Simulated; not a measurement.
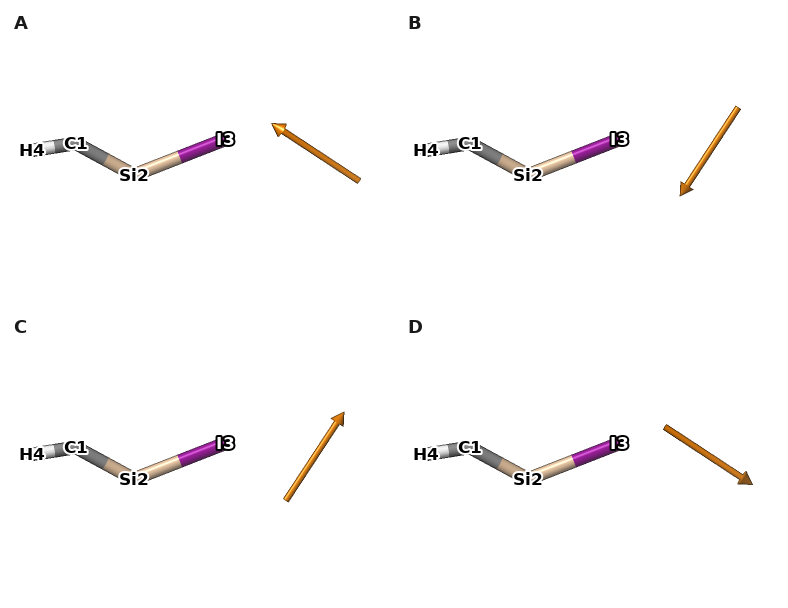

The same molecule four times, each with an arrow. Computed geometry: PBE-D4/def2-SVP optimisation. No frequency run is at hand to confirm it as a minimum. Level of theory: RKS PBE-D4/def2-SVP, core potentials on I.

**Which arrow points along the dipole moment, from the negative to the positive end?**

D. The dipole moment is 0.79 D; it points from the side of H4 to the side of I3 (the outermost atoms at the two ends).

The run behind this (4 atoms in its input) took 8 s (wall time) on 2 threads of Arm Neoverse V2. The host was shared, so the time is rough. The program was a development build.
